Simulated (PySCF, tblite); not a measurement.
# C3H5FO2: Lewis adducts, part 3 of 3

tblite 0.8.0 and PySCF 2.14.0. Atoms count from 0.

## 20. Vibrational analysis with GFN2-xTB

What the job is given:

```
{"job": {"kind": "ir", "xc": "GFN2-xTB", "basis": "xTB"}, "charge": -1, "multiplicity": 1}
O      1.315949     0.819629    -1.065483
C      1.232118    -0.030660    -0.110380
O      2.118644     0.328861     1.048941
C     -0.214069    -0.113953     0.564882
C     -1.241991    -0.229460    -0.526559
F     -2.552063    -0.055421    -0.060408
H      2.486565     1.173845     0.770371
H     -0.369235     0.820649     1.106352
H     -0.263891    -0.945620     1.268763
H     -1.234318    -1.213849    -1.004068
H     -1.060653     0.550646    -1.270913
C      1.668610    -1.494933    -0.458627
H      2.680222    -1.464349    -0.856938
H      1.652235    -2.123058     0.429714
H      1.006170    -1.903545    -1.218832
```

Output:

```text
mode    cm-1     km/mol
  1      74.2      1.54
  2      91.3      7.30
  3     166.1      5.71
  4     180.3      2.76
  5     224.4     88.71
  6     310.7      5.45
  7     340.9      6.92
  8     346.8      2.72
  9     438.2     21.75
 10     499.8      8.72
 11     549.9     23.16
 12     737.0    188.86
 13     767.0     98.29
 14     786.9     10.83
 15     870.6     53.88
 16     948.2    167.07
 17    1009.7     13.50
 18    1036.4    105.10
 19    1062.7    185.84
 20    1097.7     26.44
 21    1111.7      9.65
 22    1155.2     13.76
 23    1218.8     13.58
 24    1241.2      4.07
 25    1310.9     34.90
 26    1341.7      1.20
 27    1390.1    459.90
 28    1449.0      1.00
 29    1480.5      1.01
 30    1491.1      6.62
 31    1506.7      2.15
 32    2942.7     38.00
 33    2958.5      5.06
 34    2968.8     82.87
 35    2986.6     57.74
 36    2997.5    111.02
 37    3008.0    108.63
 38    3022.8     59.06
 39    3572.6      6.05
ZPE 303.211  H(298)-E 328.140  G(298)-E 217.642 kJ/mol  S 370.61 J/(mol K)
```

Which atoms move in the most intense modes:

```csv
cm⁻¹,km/mol,atoms
737,188.9,"C1 32 %, O2 21 %, H14 14 %, C11 12 %"
767,98.3,"C3 27 %, C1 24 %, C11 15 %"
948,167.1,"C4 50 %, F5 32 %"
1036,105.1,"H14 20 %, C1 16 %, H12 16 %, C11 12 %"
1063,185.8,"C1 45 %, H12 13 %"
1390,459.9,"C1 55 %, O0 25 %"
2998,111.0,H13 89 %
3008,108.6,H14 87 %
```

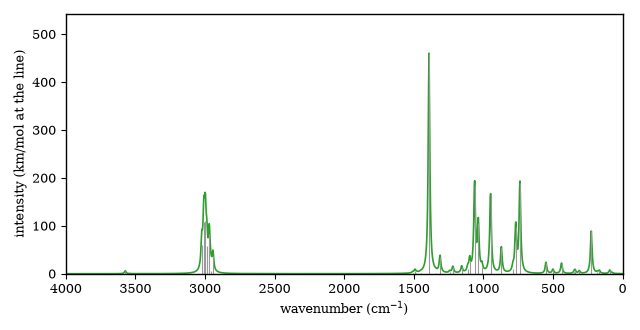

The infrared spectrum from these modes, unscaled. Lines are broadened to a width of 14 cm⁻¹ (Lorentzian).

## 21. Relaxing the molecule at PBE0-D3(BJ)/ma-def2-SVP

This step treats C4H8FO2−, `C[C@]([O-])(O)CCF`.

Settings changed since step 20:

```diff
@@ -1,2 +1,2 @@
-{"job": {"kind": "ir", "xc": "GFN2-xTB", "basis": "xTB"}, "charge": -1, "multiplicity": 1}
+{"job": {"xc": "PBE0", "basis": "ma-def2-SVP", "d3": "d3bj", "grid": 1, "kind": "geom"}, "charge": -1, "multiplicity": 1}
 O      1.315949     0.819629    -1.065483
```

Output:

```text
step   0  E = -406.83900570  max force = 0.019030
step   1  E = -406.84150811  max force = 0.003480
step   2  E = -406.84154176  max force = 0.000760
step   3  E = -406.84154292  max force = 0.000983
step   4  E = -406.84154868  max force = 0.000783
step   5  E = -406.84155212  max force = 0.000273
optimisation converged
```

Wall time 59 s (1 thread of Arm Neoverse V1, shared host).

Relaxation path:

```csv
step,energy from step 0 (eV),largest force component (eV/Å)
0,0.0000,0.9786
1,-0.0681,0.1789
2,-0.0690,0.0391
3,-0.0690,0.0505
4,-0.0692,0.0403
5,-0.0693,0.0140
```

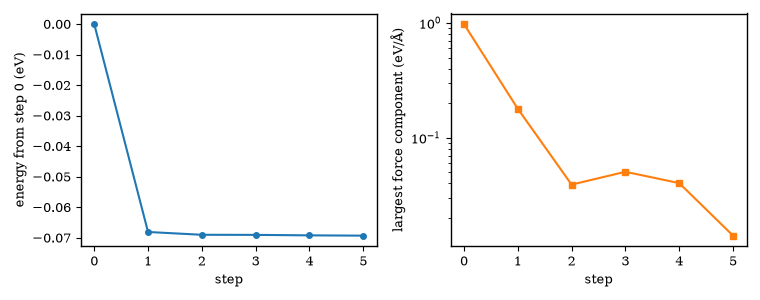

Energy and largest force along the relaxation.

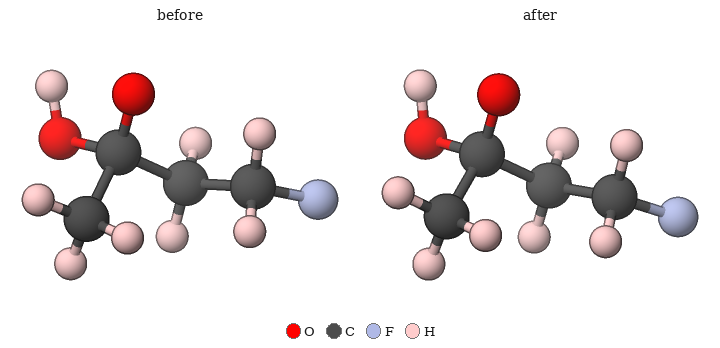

The geometry before (left) and after (right).

Distances of close pairs at the start and the end, largest changes first:

```csv
bond,before (Å),after (Å),change (Å)
C1–C3,1.598,1.567,-0.031
O0–C1,1.281,1.308,+0.026
C1–C11,1.567,1.551,-0.017
C11–H13,1.088,1.104,+0.016
C1–O2,1.503,1.487,-0.016
C11–H14,1.088,1.103,+0.015
C3–H8,1.091,1.105,+0.014
C11–H12,1.088,1.101,+0.013
```

The end geometry stands in the next job.

```csv
at the end point,value
point group (found at 0.08 Å tolerance),C1
"rotational constants (GHz, main isotopes)","4.757, 1.413, 1.384"
```

## 22. Harmonic vibrations (C4H8FO2−): PBE0-D3(BJ)/ma-def2-SVP

What the job is given:

```
{"job": {"xc": "PBE0", "basis": "ma-def2-SVP", "d3": "d3bj", "grid": 2, "kind": "hessian"}, "charge": -1, "multiplicity": 1}
O      1.268149     0.879719    -1.046019
C      1.206884     0.002892    -0.077501
O      2.070989     0.405456     1.064164
C     -0.224162    -0.108652     0.551339
C     -1.254426    -0.363803    -0.509682
F     -2.566665    -0.313212     0.005533
H      2.394747     1.239973     0.702206
H     -0.427415     0.866526     1.021417
H     -0.262812    -0.883528     1.337485
H     -1.146373    -1.361745    -0.966879
H     -1.167448     0.403014    -1.293446
C      1.726777    -1.405467    -0.465332
H      2.752280    -1.285735    -0.846430
H      1.743643    -2.104960     0.389199
H      1.111110    -1.836276    -1.272135
```

Output:

```text
coarse grid: 12568 points
cycle   1  E = -406.5233937679  dE =  6.496e-01  |g| = 1.085e+00  |ddm| = 4.270e+00
cycle   2  E = -402.7202153030  dE =  3.803e+00  |g| = 3.190e+00  |ddm| = 6.983e+02
cycle   3  E = -406.6286998775  dE = -3.908e+00  |g| = 7.962e-01  |ddm| = 6.982e+02
cycle   4  E = -406.7642431725  dE = -1.355e-01  |g| = 1.753e-01  |ddm| = 1.381e+00
cycle   5  E = -406.7694471794  dE = -5.204e-03  |g| = 1.216e-01  |ddm| = 7.197e-01
cycle   6  E = -406.7722066615  dE = -2.759e-03  |g| = 3.021e-02  |ddm| = 2.267e-01
cycle   7  E = -406.7723755650  dE = -1.689e-04  |g| = 8.845e-03  |ddm| = 6.752e-02
cycle   8  E = -406.7723896711  dE = -1.411e-05  |g| = 2.937e-03  |ddm| = 1.698e-02
cycle   9  E = -406.7723912726  dE = -1.602e-06  |g| = 4.821e-04  |ddm| = 4.282e-03
final grid: 121832 points
cycle  10  E = -406.8416095951  dE = -3.140e-05  |g| = 1.164e-02  |ddm| = 6.963e-02
cycle  11  E = -406.8415715395  dE =  3.806e-05  |g| = 1.829e-02  |ddm| = 3.945e-02
cycle  12  E = -406.8416371288  dE = -6.559e-05  |g| = 1.321e-03  |ddm| = 2.909e-02
cycle  13  E = -406.8416374895  dE = -3.607e-07  |g| = 3.634e-04  |ddm| = 4.209e-03
cycle  14  E = -406.8416375102  dE = -2.079e-08  |g| = 1.786e-04  |ddm| = 1.391e-03
cycle  15  E = -406.8416375164  dE = -6.184e-09  |g| = 2.565e-05  |ddm| = 3.241e-04
cycle  16  E = -406.8416375166  dE = -1.426e-10  |g| = 9.207e-06  |ddm| = 8.825e-05
cycle  17  E = -406.8416375166  dE = -1.887e-11  |g| = 2.471e-06  |ddm| = 4.753e-05
converged SCF energy = -406.8416375166

mode    cm-1
  1      82.3
  2     103.0
  3     179.4
  4     244.9
  5     287.7
  6     327.2
  7     356.2
  8     370.8
  9     449.8
 10     516.7
 11     571.2
 12     754.2
 13     796.4
 14     824.6
 15     894.0
 16     988.0
 17    1032.9
 18    1066.2
 19    1111.3
 20    1150.9
 21    1162.3
 22    1209.0
 23    1246.1
 24    1277.5
 25    1328.8
 26    1371.2
 27    1416.6
 28    1441.5
 29    1450.3
 30    1458.3
 31    1485.1
 32    3022.5
 33    3046.6
 34    3064.7
 35    3115.1
 36    3119.4
 37    3145.2
 38    3154.7
 39    3843.2
ZPE 313.816  H(298)-E 337.666  G(298)-E 229.461 kJ/mol  S 362.92 J/(mol K)
```

Run time: 11 min. Hardware: 1 thread of Arm Neoverse V1, shared host; peak memory 2.9 GiB.

Zero-point energy 313.82 kJ/mol (xTB gave 303.21).

## 23. Single point (C₄H₈FO₂−): wB97X-D3(BJ)/ma-def2-TZVP

Geometry: PBE0-D3(BJ)/ma-def2-SVP.

Settings changed since step 22:

```diff
@@ -1,2 +1,2 @@
-{"job": {"xc": "PBE0", "basis": "ma-def2-SVP", "d3": "d3bj", "grid": 2, "kind": "hessian"}, "charge": -1, "multiplicity": 1}
+{"job": {"kind": "sp", "xc": "wB97X", "basis": "ma-def2-TZVP", "d3": "d3bj", "grid": 2}, "charge": -1, "multiplicity": 1}
 O      1.268149     0.879719    -1.046019
```

Output:

```text
coarse grid: 12568 points
cycle   1  E = -407.5730161797  dE =  8.719e-01  |g| = 1.197e+00  |ddm| = 2.716e+00
cycle   2  E = -407.4484670805  dE =  1.245e-01  |g| = 1.527e+00  |ddm| = 8.963e+00
cycle   3  E = -407.8448502449  dE = -3.964e-01  |g| = 1.436e-01  |ddm| = 7.982e+00
cycle   4  E = -407.8477079633  dE = -2.858e-03  |g| = 7.796e-02  |ddm| = 2.612e-01
cycle   5  E = -407.8487633767  dE = -1.055e-03  |g| = 1.522e-02  |ddm| = 2.071e-01
cycle   6  E = -407.8488139396  dE = -5.056e-05  |g| = 4.200e-03  |ddm| = 7.787e-02
cycle   7  E = -407.8488195663  dE = -5.627e-06  |g| = 7.954e-04  |ddm| = 3.221e-02
final grid: 121832 points
cycle   8  E = -407.8462019350  dE = -7.578e-05  |g| = 6.737e-03  |ddm| = 6.890e-02
cycle   9  E = -407.8462020984  dE = -1.634e-07  |g| = 6.791e-03  |ddm| = 1.353e-02
cycle  10  E = -407.8462092396  dE = -7.141e-06  |g| = 6.302e-04  |ddm| = 5.223e-03
cycle  11  E = -407.8462093204  dE = -8.075e-08  |g| = 3.016e-04  |ddm| = 1.971e-03
cycle  12  E = -407.8462093422  dE = -2.185e-08  |g| = 1.036e-04  |ddm| = 9.026e-04
cycle  13  E = -407.8462093451  dE = -2.872e-09  |g| = 3.894e-05  |ddm| = 4.561e-04
converged SCF energy = -407.8462093451
```

Wall time 23 s (1 thread of Arm Neoverse V1, shared host); peak memory 1.5 GiB.

## 24. Single point (CH₃−): wB97X-D3(BJ)/ma-def2-TZVP

Geometry: PBE0-D3(BJ)/ma-def2-SVP.

What the job is given:

```
{"job": {"kind": "sp", "xc": "wB97X", "basis": "ma-def2-TZVP", "d3": "d3bj", "grid": 2}, "charge": -1, "multiplicity": 1}
C      0.132473    -0.101303     0.226832
H      0.872309    -0.010293    -0.598983
H     -0.683927    -0.781647    -0.101811
H     -0.300412     0.903247     0.428426
```

Output:

```text
coarse grid: 2952 points
cycle   1  E = -39.7944406716  dE = -1.743e-01  |g| = 4.683e-01  |ddm| = 1.137e+00
cycle   2  E = -39.8057913310  dE = -1.135e-02  |g| = 5.088e-01  |ddm| = 9.159e-01
cycle   3  E = -39.8779751186  dE = -7.218e-02  |g| = 2.677e-02  |ddm| = 4.285e-01
cycle   4  E = -39.8784150054  dE = -4.399e-04  |g| = 1.374e-02  |ddm| = 4.974e-02
cycle   5  E = -39.8785554010  dE = -1.404e-04  |g| = 3.271e-03  |ddm| = 4.025e-02
cycle   6  E = -39.8785743041  dE = -1.890e-05  |g| = 9.069e-04  |ddm| = 2.251e-02
cycle   7  E = -39.8785768418  dE = -2.538e-06  |g| = 2.816e-04  |ddm| = 1.104e-02
final grid: 27328 points
cycle   8  E = -39.8753804572  dE = -7.557e-06  |g| = 1.367e-03  |ddm| = 9.857e-03
cycle   9  E = -39.8753808548  dE = -3.976e-07  |g| = 1.324e-03  |ddm| = 2.845e-03
cycle  10  E = -39.8753813312  dE = -4.764e-07  |g| = 1.814e-04  |ddm| = 1.194e-03
cycle  11  E = -39.8753814189  dE = -8.769e-08  |g| = 9.112e-05  |ddm| = 1.413e-03
cycle  12  E = -39.8753814508  dE = -3.188e-08  |g| = 2.732e-05  |ddm| = 1.200e-03
cycle  13  E = -39.8753814538  dE = -3.038e-09  |g| = 9.149e-06  |ddm| = 3.764e-04
converged SCF energy = -39.8753814538
```

Wall time 0.4 s (1 thread of Arm Neoverse V1, shared host).

## 25. Single point (C4H8FO2−): wB97X-D3(BJ)/ma-def2-TZVP in benzonitrile

Geometry: PBE0-D3(BJ)/ma-def2-SVP.

What the job is given:

```
{"job": {"kind": "sp", "xc": "wB97X", "basis": "ma-def2-TZVP", "d3": "d3bj", "grid": 2, "solvent": "benzonitrile"}, "charge": -1, "multiplicity": 1}
O      1.268149     0.879719    -1.046019
C      1.206884     0.002892    -0.077501
O      2.070989     0.405456     1.064164
C     -0.224162    -0.108652     0.551339
C     -1.254426    -0.363803    -0.509682
F     -2.566665    -0.313212     0.005533
H      2.394747     1.239973     0.702206
H     -0.427415     0.866526     1.021417
H     -0.262812    -0.883528     1.337485
H     -1.146373    -1.361745    -0.966879
H     -1.167448     0.403014    -1.293446
C      1.726777    -1.405467    -0.465332
H      2.752280    -1.285735    -0.846430
H      1.743643    -2.104960     0.389199
H      1.111110    -1.836276    -1.272135
```

Output:

```text
final grid: 121832 points
cycle   1  E = -407.9393671753  dE = -2.960e-03  |g| = 3.756e-02  |ddm| = 8.466e-01
cycle   2  E = -407.9395963954  dE = -2.292e-04  |g| = 3.796e-02  |ddm| = 2.432e-01
cycle   3  E = -407.9398431445  dE = -2.467e-04  |g| = 6.056e-03  |ddm| = 4.454e-02
cycle   4  E = -407.9398627838  dE = -1.964e-05  |g| = 3.527e-03  |ddm| = 5.373e-02
cycle   5  E = -407.9398665557  dE = -3.772e-06  |g| = 7.694e-04  |ddm| = 1.654e-02
cycle   6  E = -407.9398667566  dE = -2.009e-07  |g| = 3.203e-04  |ddm| = 2.641e-03
cycle   7  E = -407.9398667862  dE = -2.957e-08  |g| = 8.793e-05  |ddm| = 1.265e-03
cycle   8  E = -407.9398667903  dE = -4.134e-09  |g| = 2.043e-05  |ddm| = 9.406e-04
converged SCF energy = -407.9398667903
```

Wall time 22 s (1 thread of Arm Neoverse V1, shared host); peak memory 1.5 GiB.

## 26. Single point (CH₃−): wB97X-D3(BJ)/ma-def2-TZVP in benzonitrile

Geometry: PBE0-D3(BJ)/ma-def2-SVP.

What the job is given:

```
{"job": {"kind": "sp", "xc": "wB97X", "basis": "ma-def2-TZVP", "d3": "d3bj", "grid": 2, "solvent": "benzonitrile"}, "charge": -1, "multiplicity": 1}
C      0.132473    -0.101303     0.226832
H      0.872309    -0.010293    -0.598983
H     -0.683927    -0.781647    -0.101811
H     -0.300412     0.903247     0.428426
```

Output:

```text
final grid: 27328 points
cycle   1  E = -39.9847284702  dE = -5.022e-03  |g| = 4.974e-02  |ddm| = 3.403e-01
cycle   2  E = -39.9855350074  dE = -8.065e-04  |g| = 3.646e-02  |ddm| = 1.406e-01
cycle   3  E = -39.9859667693  dE = -4.318e-04  |g| = 7.855e-03  |ddm| = 3.934e-02
cycle   4  E = -39.9860581097  dE = -9.134e-05  |g| = 1.635e-03  |ddm| = 5.843e-02
cycle   5  E = -39.9860656014  dE = -7.492e-06  |g| = 6.435e-04  |ddm| = 1.066e-02
cycle   6  E = -39.9860668255  dE = -1.224e-06  |g| = 1.415e-04  |ddm| = 5.086e-03
cycle   7  E = -39.9860668725  dE = -4.701e-08  |g| = 5.001e-05  |ddm| = 9.588e-04
cycle   8  E = -39.9860668764  dE = -3.848e-09  |g| = 5.133e-06  |ddm| = 3.274e-04
converged SCF energy = -39.9860668764
```

Wall time 0.4 s (1 thread of Arm Neoverse V1, shared host).

## 27. Lewis adducts: wB97X-D3(BJ)/ma-def2-TZVP

This step combines the energies above: geometries from PBE0-D3(BJ)/ma-def2-SVP, zero-point and thermal terms from PBE0-D3(BJ)/ma-def2-SVP.

What the job is given:

```
{"job": {"kind": "la", "atoms": [1], "partners": ["H-", "CH3-"], "geom": {"xc": "PBE0", "basis": "ma-def2-SVP", "d3": "d3bj", "grid": 1}, "hess": 1, "level": {"xc": "wB97X", "basis": "ma-def2-TZVP", "d3": "d3bj", "solvents": ["benzonitrile"]}}, "charge": 0, "multiplicity": 1}
O      1.292351     0.351990    -1.282736
C      1.096823     0.189081    -0.105168
O      2.075076     0.246396     0.806530
C     -0.238556    -0.097263     0.517827
C     -1.346639    -0.161217    -0.508807
F     -2.539408    -0.424632     0.133985
H      2.900878     0.434413     0.335040
H     -0.447896     0.679987     1.270402
H     -0.168869    -1.045615     1.074784
H     -1.165706    -0.959099    -1.245250
H     -1.446848     0.792253    -1.049776
```

Output (the driver's rows laid out field by field):

```text
Lewis adducts, wB97X-D3(BJ)/ma-def2-TZVP // PBE0-D3(BJ)/ma-def2-SVP

row 1
  formula                 C3H6FO2
  charge                  -1
  multiplicity            1
  smiles                  [O-][C@H](O)CCF
  kept                    yes
  pieces                  1
  point_group             C1
  partner                 H-
  start_atom              1
  bound_to                1 C 1.14
  nearest                 1 C 1.14
  parent_bonds_kept       yes
  electronic              180.81
  enthalpy                165.38
  free_energy             134.76
  solution                benzonitrile 62.14
  partner_charge          0.005

row 2
  formula                 C4H8FO2
  charge                  -1
  multiplicity            1
  smiles                  C[C@]([O-])(O)CCF
  kept                    yes
  pieces                  1
  point_group             C1
  partner                 CH3-
  start_atom              1
  bound_to                1 C 1.551
  nearest                 1 C 1.551
  parent_bonds_kept       yes
  electronic              238.65
  enthalpy                226.56
  free_energy             178.09
  solution                benzonitrile 149.03
  partner_charge          -0.108
```

Run time: 24 min. Hardware: 1 thread of Arm Neoverse V1, shared host.

Some single points behind these values are not shown above.

Energy given off on binding (kJ/mol, gas phase, 298 K for the thermal columns):

```csv
partner,nearest atom,electronic,enthalpy,free energy
H-,"C1, 1.14 Å",180.8,165.4,134.8
CH3-,"C1, 1.55 Å",238.7,226.6,178.1
```

Enthalpies in a continuum (kJ/mol, same sign): benzonitrile: H- 62.1, CH3- 149.0.

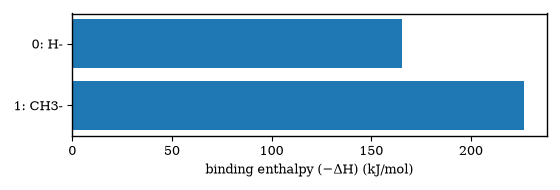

Energy given off on binding, as enthalpies.

## 28. Summary of results

What follows sums up all 3 parts.

```
                                                quantity                  value
               strongest single infrared mode (GFN2-xTB)  1800 cm⁻¹, 481 km/mol
                            zero-point energy (GFN2-xTB)          50.2 kcal/mol
                                             point group                     Cs
                    rotational constants (main isotopes)   9.64, 1.82, 1.56 GHz
  binding enthalpy (−ΔH), H- (wB97X-D3(BJ)/ma-def2-TZVP)           165.4 kJ/mol
binding enthalpy (−ΔH), CH3- (wB97X-D3(BJ)/ma-def2-TZVP)           226.6 kJ/mol
```

What this shows: All 27 modes are real, so the xTB geometry is a minimum. The strongest single mode, at 1800 cm⁻¹, moves mainly C1 and O0. GFN2-xTB is a fitted tight-binding method: band positions and strengths are rough. Its intensities can rank the bands wrongly. Relaxing lowered the energy by 0.023 eV in 4 steps; the close pair that moved most is C3–C4, from 1.522 to 1.512 Å (PBE0/ma-def2-SVP). At wB97X-D3(BJ)/ma-def2-TZVP the binding enthalpy (−ΔH) runs from 165.4 kJ/mol (H-) to 226.6 kJ/mol (CH3-).
